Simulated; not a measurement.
## Molecular dynamics of Ni$_{17}$Si$_{7}$ (part 1 of 5)

The run: molecular dynamics of Ni$_{17}$Si$_{7}$ (disordered cell, 24 atoms in the cell). Method and program: DFT PBE, scalar-relativistic, plane waves, PAW, no spin polarisation.

It belongs to a series of runs on one base structure; here: Langevin dynamics at 300 K from the last frame before. Figures and captions count atoms from 1; the log counts them from 0 in places.

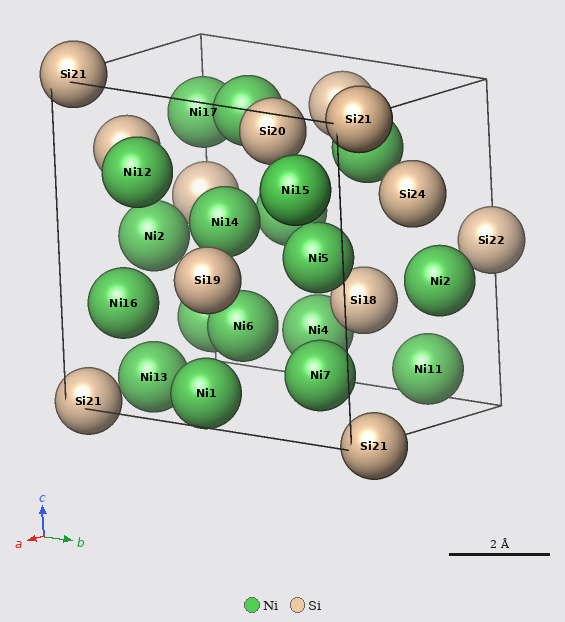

*The input geometry (spheres-only view of the cell of the calculation, seen slightly off an axis; atoms are numbered from 1 in the order of the input). An atom can appear more than once, as a periodic image.*

Input file:
```yaml
crystal:
  lattice:
    - [6.891593, 0.072991, 0.351914]
    - [0.072991, 6.463049, -0.24131]
    - [0.351914, -0.24131, 6.756474]
  atoms:
    - { symbol: Ni, position: [0.8244393872, 0.4018236228, 0.0688742945] }
    - { symbol: Ni, position: [0.4037010089, 0.0188139301, 0.4411419081] }
    - { symbol: Ni, position: [0.3499119472, 0.7572531534, 0.8060561971] }
    - { symbol: Ni, position: [0.1583175062, 0.4502691739, 0.1778468062] }
    - { symbol: Ni, position: [0.6467271391, 0.7248654733, 0.5046142895] }
    - { symbol: Ni, position: [0.4881947513, 0.3623264943, 0.2234509122] }
    - { symbol: Ni, position: [0.6777798708, 0.7286762199, 0.1485636545] }
    - { symbol: Ni, position: [0.198742449, 0.1048093713, 0.1771304612] }
    - { symbol: Ni, position: [0.3994268245, 0.3682824746, 0.8710375639] }
    - { symbol: Ni, position: [0.1759274404, 0.3850062496, 0.5364806802] }
    - { symbol: Ni, position: [0.076635379, 0.788080285, 0.0941074572] }
    - { symbol: Ni, position: [0.841492314, 0.2043164919, 0.7211080127] }
    - { symbol: Ni, position: [0.5741103, 0.0861913625, 0.0418226655] }
    - { symbol: Ni, position: [0.5735276303, 0.3609982451, 0.5540377923] }
    - { symbol: Ni, position: [0.8851667039, 0.7826722537, 0.752062754] }
    - { symbol: Ni, position: [0.8084258795, 0.1164256284, 0.3041746806] }
    - { symbol: Ni, position: [0.1852659324, 0.0950196176, 0.8000850241] }
    - { symbol: Si, position: [0.3283601512, 0.7079986248, 0.3277261474] }
    - { symbol: Si, position: [0.8725835359, 0.4515973363, 0.4283777976] }
    - { symbol: Si, position: [0.630673309, 0.5758873286, 0.8690580809] }
    - { symbol: Si, position: [0.9090782637, 0.0314531323, 0.0064171144] }
    - { symbol: Si, position: [0.0497141124, 0.0183401702, 0.5167152312] }
    - { symbol: Si, position: [0.0661562238, 0.5236101252, 0.8648706967] }
    - { symbol: Si, position: [0.5607122113, 0.0214186011, 0.7291441165] }
  symmetry: { detect: false }
basis:
  ecutwfc: 420
  xc_grid: 1
kpoints:
  mp_grid: { grid: [1, 1, 1], shift: [0.25, 0.25, 0.25] }
hamiltonian:
  xc: pbe
scf:
  occupations: { method: fermi_dirac, width: 0.05 }
  lower_state_search: "off"
  convergence: { dr2_threshold: 1.0e-05 }
output:
  forces: true
  stress: true
md:
  timestep: 3.0
  n_steps: 54
  ensemble: nvt_langevin
  friction: 0.015
  temperature: 300.0
  initial_velocities: maxwell_boltzmann
  seed: 89279
```

Run as:
```bash
dft run input.yaml --threads 2 --pin off --max-ram 5120MiB --backend cpu --events-out ev --progress --plain --runs-dir out
```

Log:
```
Warning: scf.convergence.dr2_threshold = 1e-5 eV is looser than this run's default, which is 1e-7 eV or tighter. The error in the forces grows as the threshold's square root, so leave the key out unless less accurate forces are enough
Warning: output.stress: scf.convergence.dr2_threshold = 1e-5 eV is looser than the 2.4e-9 eV advised for a printed stress (1e-10 eV for each atom of the cell: 24). What an SCF threshold leaves in a stress goes as its square root, and in the free energy as the threshold itself, and one threshold admits the most on a small cell: of the crystals measured, under no hybrid functional and no lock of the moments, on runs that ended without the residual-converged pass, on stresses that held no estimate of that error, the worst erred by over 100 MPa in a component at 1e-7 eV an atom and by under 5 at 1e-10. Set scf.convergence.dr2_threshold to 2.4e-9 eV or tighter. The threshold is an SCF's pass mark: one that does not reach it within its budget of iterations ends unconverged, or closes short of it on a stop that the run arms, and scf.convergence.dr2_threshold's page says what that costs each kind of run
Engine: dft, x86_64-unknown-linux-gnu
Pseudopotentials: kind: paw
Pseudopotential: Ni, paw, valence charge 18, recommended cutoff 420 eV (normal), Ni.paw
Pseudopotential: Si, paw, valence charge 4, recommended cutoff 420 eV (normal), Si.paw
Functional definition: PBE
  parameter kappa = 0.804
  parameter beta = 0.06672455060314922
  exchange = pbe_x(kappa = kappa, mu = beta*pi^2/3)
  correlation = pbe_c(beta = beta)
Crystal: 24 atoms, lattice volume = 299.688 Å³
Basis set: ecut = 420 eV, 5847 PW (Γ)
Bands: 201, of which v1, the nominal top of the filled ones, is band 167 counted from 1 (166 counted from 0)
Symmetry: 1 space group operations
k-points: 1
Non-local potential: Ni, projectors of the file, l = 0: 3, l = 1: 2, l = 2: 3, l = 3: 1
Non-local potential: Si, projectors of the file, l = 0: 2, l = 1: 2, l = 2: 2
PAW form: soft (Blöchl's): semilocal exchange-correlation on the pseudo side does not see the compensation charge
PAW one-centre angular grid: Ni, 590 points (default); XC on 64 Gauss nodes
PAW one-centre angular grid: Si, 110 points (default); XC on 64 Gauss nodes
Initial density: superposition of atomic densities (neutral atoms: chi_scale 0, normalization atom), corrected by the library's trained network
Initial wavefunctions: pseudopotential atomic-orbital guess
Functional: x = pbe(κ = 0.804, μ = 0.2195149727645171), c = pbe(β = 0.06672455060314922)
SCF iter   1: F=—  HF=-103729.138816 eV  |F-HF|=—  |Δ(HF+E_count)|=         —  Δρ=2.03e-2  dr2=8.16e-1  ethr=1.77e-3  ⟨swp⟩=5.0  Hψ=703  notcnv=0  defer=5
preconditioner: auto → Resta (q_TF=auto, 2.778 Å⁻¹)  ε∞=22.4  [insulator: Δε(μ)=0.180 eV  Ē_g=6.527 eV  σ=0.050 eV  W_gap=0.72  n_scr=100 (ndim 8)  ℏωp=30.2 eV  f_vac=0.000  D(μ)=11.44/eV (n_scr^D=84)  ε∞_Penn≈22.4]
SCF iter   2: F=—  HF=-103729.065280 eV  |F-HF|=—  |Δ(HF+E_count)|=   7.35e-2  Δρ=7.80e-3  dr2=1.55e-1  ethr=2.44e-4  ⟨swp⟩=2.0  Hψ=245  notcnv=0  defer=18
SCF iter   3: F=—  HF=-103729.047517 eV  |F-HF|=—  |Δ(HF+E_count)|=   1.78e-2  Δρ=1.66e-3  dr2=1.31e-2  ethr=4.64e-5  ⟨swp⟩=1.0  Hψ=183  notcnv=0  defer=18
SCF iter   4: F=—  HF=-103729.046330 eV  |F-HF|=—  |Δ(HF+E_count)|=   1.19e-3  Δρ=5.22e-4  dr2=7.48e-4  ethr=3.92e-6  ⟨swp⟩=2.0  Hψ=200  notcnv=0  defer=18
SCF iter   5: F=—  HF=-103729.046094 eV  |F-HF|=—  |Δ(HF+E_count)|=   2.36e-4  Δρ=2.25e-4  dr2=1.21e-4  ethr=2.24e-7  ⟨swp⟩=2.0  Hψ=282  notcnv=0  defer=18
SCF iter   6: F=—  HF=-103729.046077 eV  |F-HF|=—  |Δ(HF+E_count)|=   1.63e-5  Δρ=8.21e-5  dr2=1.65e-5  ethr=3.63e-8  ⟨swp⟩=2.0  Hψ=267  notcnv=0  defer=18
SCF iter   7: F=-103729.046074 eV  HF=-103729.046076 eV  |F-HF|=1.94e-6  |Δ(HF+E_count)|=   8.99e-7  Δρ=3.24e-5  dr2=2.50e-6  ethr=2.99e-9  ⟨swp⟩=4.0  Hψ=703  notcnv=0
SCF 1 converged in 7 iterations: F = -103729.046074 eV  dr2 = 2.50e-6
  greatest PAW one-centre occupation: 1.001 electrons in one spin orbital (limit 2), on the Ni atom at site 2 (counted from 0), in its partial waves of l = 1
md step     0: t =     0.00 fs  T =   287.5 K  F+E_penalty+E_count = -103729.04607437 eV  E_kin = 0.891894 eV  P_inst = -2.9679 GPa  (7 SCF iters)
Initial density: handed on by an earlier stage of this run
Initial wavefunctions: those handed on with the density
iter 1 solved again at ethr=6.41e-6 eV; its pass at ethr=3.10e-3 eV (dr2=2.14e-2 eV) is discarded
SCF iter   1: F=—  HF=-103729.044957 eV  |F-HF|=—  |Δ(HF+E_count)|=         —  Δρ=2.67e-3  dr2=2.41e-2  ethr=6.41e-6  ⟨swp⟩=3.0  Hψ=1135  notcnv=0
preconditioner: auto → Resta (q_TF=auto, 2.778 Å⁻¹)  ε∞=22.4  [insulator: Δε(μ)=0.129 eV  Ē_g=6.519 eV  σ=0.050 eV  W_gap=0.57  n_scr=100 (ndim 8)  ℏωp=30.2 eV  f_vac=0.000  D(μ)=16.33/eV (n_scr^D=162)  ε∞_Penn≈22.4]
SCF iter   2: F=—  HF=-103729.042021 eV  |F-HF|=—  |Δ(HF+E_count)|=   2.94e-3  Δρ=1.39e-3  dr2=8.68e-3  ethr=6.41e-6  ⟨swp⟩=1.0  Hψ=201  notcnv=0
SCF iter   3: F=—  HF=-103729.040188 eV  |F-HF|=—  |Δ(HF+E_count)|=   1.83e-3  Δρ=2.54e-4  dr2=2.14e-4  ethr=2.60e-6  ⟨swp⟩=2.0  Hψ=293  notcnv=0
SCF iter   4: F=—  HF=-103729.040172 eV  |F-HF|=—  |Δ(HF+E_count)|=   1.60e-5  Δρ=9.25e-5  dr2=1.74e-5  ethr=6.39e-8  ⟨swp⟩=1.0  Hψ=201  notcnv=0
iter 5 did not close the SCF: its close was put off for the readings that it lacked (scf_convergence_deferred on its scf_iter line)
SCF iter   5: F=-103729.040166 eV  HF=-103729.040169 eV  |F-HF|=2.62e-6  |Δ(HF+E_count)|=   2.66e-6  Δρ=3.15e-5  dr2=3.05e-6  ethr=5.20e-9  ⟨swp⟩=2.0  Hψ=272  notcnv=0
SCF iter   6: F=-103729.040168 eV  HF=-103729.040169 eV  |F-HF|=2.02e-7  |Δ(HF+E_count)|=   2.72e-7  Δρ=1.12e-5  dr2=2.94e-7  ethr=9.14e-10  ⟨swp⟩=2.0  Hψ=731  notcnv=0
SCF 2 converged in 6 iterations: F = -103729.040168 eV  dr2 = 2.94e-7
md step     1: t =     3.00 fs  T =   316.1 K  F+E_penalty+E_count = -103729.04016849 eV  E_kin = 0.980598 eV  P_inst = -2.9701 GPa  (6 SCF iters)
[... from here on the SCF iterations and repeated set-up lines of each step are left out, up to the last step ...]
SCF 3 converged in 6 iterations: F = -103729.101432 eV  dr2 = 2.37e-7
md step     2: t =     6.00 fs  T =   313.4 K  F+E_penalty+E_count = -103729.10143220 eV  E_kin = 0.972327 eV  P_inst = -3.0990 GPa  (6 SCF iters)
SCF 4 converged in 6 iterations: F = -103729.226720 eV  dr2 = 3.94e-7
md step     3: t =     9.00 fs  T =   365.0 K  F+E_penalty+E_count = -103729.22672011 eV  E_kin = 1.132266 eV  P_inst = -3.2757 GPa  (6 SCF iters)
SCF 5 converged in 6 iterations: F = -103729.390346 eV  dr2 = 4.16e-7
md step     4: t =    12.00 fs  T =   398.0 K  F+E_penalty+E_count = -103729.39034634 eV  E_kin = 1.234618 eV  P_inst = -3.5403 GPa  (6 SCF iters)
SCF 6 converged in 4 iterations: F = -103729.557945 eV  dr2 = 2.06e-6
md step     5: t =    15.00 fs  T =   456.9 K  F+E_penalty+E_count = -103729.55794508 eV  E_kin = 1.417381 eV  P_inst = -3.7944 GPa  (4 SCF iters)
SCF 7 converged in 4 iterations: F = -103729.714399 eV  dr2 = 1.86e-6
md step     6: t =    18.00 fs  T =   457.1 K  F+E_penalty+E_count = -103729.71439928 eV  E_kin = 1.418123 eV  P_inst = -4.1071 GPa  (4 SCF iters)
SCF 8 converged in 4 iterations: F = -103729.852964 eV  dr2 = 2.42e-6
md step     7: t =    21.00 fs  T =   433.0 K  F+E_penalty+E_count = -103729.85296412 eV  E_kin = 1.343401 eV  P_inst = -4.4188 GPa  (4 SCF iters)
SCF 9 converged in 4 iterations: F = -103729.968090 eV  dr2 = 2.34e-6
md step     8: t =    24.00 fs  T =   447.6 K  F+E_penalty+E_count = -103729.96808966 eV  E_kin = 1.388581 eV  P_inst = -4.6506 GPa  (4 SCF iters)
SCF 10 converged in 4 iterations: F = -103730.056475 eV  dr2 = 2.01e-6
md step     9: t =    27.00 fs  T =   454.9 K  F+E_penalty+E_count = -103730.05647533 eV  E_kin = 1.411216 eV  P_inst = -4.8286 GPa  (4 SCF iters)
SCF 11 converged in 6 iterations: F = -103730.119376 eV  dr2 = 1.40e-6
md step    10: t =    30.00 fs  T =   428.8 K  F+E_penalty+E_count = -103730.11937637 eV  E_kin = 1.330099 eV  P_inst = -4.9920 GPa  (6 SCF iters)
SCF 12 converged in 4 iterations: F = -103730.172349 eV  dr2 = 1.49e-6
md step    11: t =    33.00 fs  T =   433.0 K  F+E_penalty+E_count = -103730.17234903 eV  E_kin = 1.343118 eV  P_inst = -5.0922 GPa  (4 SCF iters)
SCF 13 converged in 4 iterations: F = -103730.222990 eV  dr2 = 3.15e-6
md step    12: t =    36.00 fs  T =   434.8 K  F+E_penalty+E_count = -103730.22299043 eV  E_kin = 1.348808 eV  P_inst = -5.1778 GPa  (4 SCF iters)
SCF 14 converged in 4 iterations: F = -103730.266522 eV  dr2 = 3.47e-6
md step    13: t =    39.00 fs  T =   447.3 K  F+E_penalty+E_count = -103730.26652179 eV  E_kin = 1.387702 eV  P_inst = -5.2415 GPa  (4 SCF iters)
SCF 15 converged in 4 iterations: F = -103730.294920 eV  dr2 = 1.39e-6
md step    14: t =    42.00 fs  T =   446.8 K  F+E_penalty+E_count = -103730.29492028 eV  E_kin = 1.385960 eV  P_inst = -5.2939 GPa  (4 SCF iters)
SCF 16 converged in 4 iterations: F = -103730.302291 eV  dr2 = 2.69e-6
md step    15: t =    45.00 fs  T =   417.7 K  F+E_penalty+E_count = -103730.30229095 eV  E_kin = 1.295929 eV  P_inst = -5.3319 GPa  (4 SCF iters)
SCF 17 converged in 4 iterations: F = -103730.303022 eV  dr2 = 1.30e-6
md step    16: t =    48.00 fs  T =   413.9 K  F+E_penalty+E_count = -103730.30302230 eV  E_kin = 1.283902 eV  P_inst = -5.3200 GPa  (4 SCF iters)
SCF 18 converged in 4 iterations: F = -103730.318098 eV  dr2 = 1.76e-6
md step    17: t =    51.00 fs  T =   394.4 K  F+E_penalty+E_count = -103730.31809797 eV  E_kin = 1.223452 eV  P_inst = -5.3354 GPa  (4 SCF iters)
SCF 19 converged in 3 iterations: F = -103730.346160 eV  dr2 = 9.04e-6
md step    18: t =    54.00 fs  T =   402.5 K  F+E_penalty+E_count = -103730.34615981 eV  E_kin = 1.248623 eV  P_inst = -5.3370 GPa  (3 SCF iters)
SCF 20 converged in 4 iterations: F = -103730.373644 eV  dr2 = 1.33e-6
md step    19: t =    57.00 fs  T =   416.1 K  F+E_penalty+E_count = -103730.37364412 eV  E_kin = 1.290944 eV  P_inst = -5.3362 GPa  (4 SCF iters)
SCF 21 converged in 6 iterations: F = -103730.393164 eV  dr2 = 3.94e-7
md step    20: t =    60.00 fs  T =   404.2 K  F+E_penalty+E_count = -103730.39316358 eV  E_kin = 1.253904 eV  P_inst = -5.3547 GPa  (6 SCF iters)
SCF 22 converged in 4 iterations: F = -103730.413362 eV  dr2 = 1.60e-6
md step    21: t =    63.00 fs  T =   401.8 K  F+E_penalty+E_count = -103730.41336155 eV  E_kin = 1.246345 eV  P_inst = -5.3578 GPa  (4 SCF iters)
SCF 23 converged in 3 iterations: F = -103730.442859 eV  dr2 = 9.34e-6
md step    22: t =    66.00 fs  T =   419.2 K  F+E_penalty+E_count = -103730.44285903 eV  E_kin = 1.300464 eV  P_inst = -5.3528 GPa  (3 SCF iters)
SCF 24 converged in 4 iterations: F = -103730.463831 eV  dr2 = 1.04e-6
md step    23: t =    69.00 fs  T =   410.2 K  F+E_penalty+E_count = -103730.46383139 eV  E_kin = 1.272601 eV  P_inst = -5.3731 GPa  (4 SCF iters)
SCF 25 converged in 4 iterations: F = -103730.483108 eV  dr2 = 1.21e-6
md step    24: t =    72.00 fs  T =   393.0 K  F+E_penalty+E_count = -103730.48310770 eV  E_kin = 1.219225 eV  P_inst = -5.3946 GPa  (4 SCF iters)
SCF 26 converged in 4 iterations: F = -103730.524498 eV  dr2 = 1.36e-6
md step    25: t =    75.00 fs  T =   423.8 K  F+E_penalty+E_count = -103730.52449838 eV  E_kin = 1.314815 eV  P_inst = -5.3806 GPa  (4 SCF iters)
SCF 27 converged in 4 iterations: F = -103730.581928 eV  dr2 = 1.89e-6
md step    26: t =    78.00 fs  T =   433.3 K  F+E_penalty+E_count = -103730.58192819 eV  E_kin = 1.344309 eV  P_inst = -5.4114 GPa  (4 SCF iters)
SCF 28 converged in 4 iterations: F = -103730.644674 eV  dr2 = 1.56e-6
md step    27: t =    81.00 fs  T =   432.2 K  F+E_penalty+E_count = -103730.64467417 eV  E_kin = 1.340765 eV  P_inst = -5.4532 GPa  (4 SCF iters)
SCF 29 converged in 4 iterations: F = -103730.690938 eV  dr2 = 1.34e-6
md step    28: t =    84.00 fs  T =   478.1 K  F+E_penalty+E_count = -103730.69093811 eV  E_kin = 1.483232 eV  P_inst = -5.3951 GPa  (4 SCF iters)
SCF 30 converged in 4 iterations: F = -103730.718128 eV  dr2 = 1.18e-6
md step    29: t =    87.00 fs  T =   483.2 K  F+E_penalty+E_count = -103730.71812789 eV  E_kin = 1.498956 eV  P_inst = -5.3414 GPa  (4 SCF iters)
SCF 31 converged in 6 iterations: F = -103730.735588 eV  dr2 = 3.55e-7
md step    30: t =    90.00 fs  T =   478.7 K  F+E_penalty+E_count = -103730.73558824 eV  E_kin = 1.485183 eV  P_inst = -5.2735 GPa  (6 SCF iters)
SCF 32 converged in 4 iterations: F = -103730.737522 eV  dr2 = 1.77e-6
md step    31: t =    93.00 fs  T =   472.8 K  F+E_penalty+E_count = -103730.73752176 eV  E_kin = 1.466605 eV  P_inst = -5.1786 GPa  (4 SCF iters)
SCF 33 converged in 4 iterations: F = -103730.733306 eV  dr2 = 1.24e-6
md step    32: t =    96.00 fs  T =   485.7 K  F+E_penalty+E_count = -103730.73330587 eV  E_kin = 1.506654 eV  P_inst = -5.0625 GPa  (4 SCF iters)
SCF 34 converged in 4 iterations: F = -103730.745388 eV  dr2 = 2.09e-6
md step    33: t =    99.00 fs  T =   492.3 K  F+E_penalty+E_count = -103730.74538824 eV  E_kin = 1.527267 eV  P_inst = -4.9896 GPa  (4 SCF iters)
SCF 35 converged in 4 iterations: F = -103730.770884 eV  dr2 = 1.25e-6
md step    34: t =   102.00 fs  T =   495.0 K  F+E_penalty+E_count = -103730.77088441 eV  E_kin = 1.535733 eV  P_inst = -4.9385 GPa  (4 SCF iters)
SCF 36 converged in 4 iterations: F = -103730.791154 eV  dr2 = 1.93e-6
md step    35: t =   105.00 fs  T =   471.2 K  F+E_penalty+E_count = -103730.79115389 eV  E_kin = 1.461666 eV  P_inst = -4.9150 GPa  (4 SCF iters)
SCF 37 converged in 4 iterations: F = -103730.800426 eV  dr2 = 1.42e-6
md step    36: t =   108.00 fs  T =   461.7 K  F+E_penalty+E_count = -103730.80042639 eV  E_kin = 1.432221 eV  P_inst = -4.8836 GPa  (4 SCF iters)
SCF 38 converged in 4 iterations: F = -103730.789332 eV  dr2 = 1.42e-6
md step    37: t =   111.00 fs  T =   452.9 K  F+E_penalty+E_count = -103730.78933165 eV  E_kin = 1.404969 eV  P_inst = -4.8313 GPa  (4 SCF iters)
SCF 39 converged in 4 iterations: F = -103730.749493 eV  dr2 = 1.22e-6
md step    38: t =   114.00 fs  T =   447.3 K  F+E_penalty+E_count = -103730.74949256 eV  E_kin = 1.387594 eV  P_inst = -4.7501 GPa  (4 SCF iters)
SCF 40 converged in 4 iterations: F = -103730.700944 eV  dr2 = 1.79e-6
md step    39: t =   117.00 fs  T =   404.9 K  F+E_penalty+E_count = -103730.70094448 eV  E_kin = 1.256149 eV  P_inst = -4.7150 GPa  (4 SCF iters)
SCF 41 converged in 6 iterations: F = -103730.667170 eV  dr2 = 2.99e-7
md step    40: t =   120.00 fs  T =   357.9 K  F+E_penalty+E_count = -103730.66716951 eV  E_kin = 1.110171 eV  P_inst = -4.7351 GPa  (6 SCF iters)
SCF 42 converged in 3 iterations: F = -103730.651420 eV  dr2 = 9.39e-6
```

The PBE dynamics run behind this (24 atoms in its input) took 5.3 min (wall time) on 2 threads of Intel Xeon at 2.5 GHz (Skylake/Cascade Lake), with a peak memory of 0.67 GiB. The host was shared with other jobs. The program was a development build.
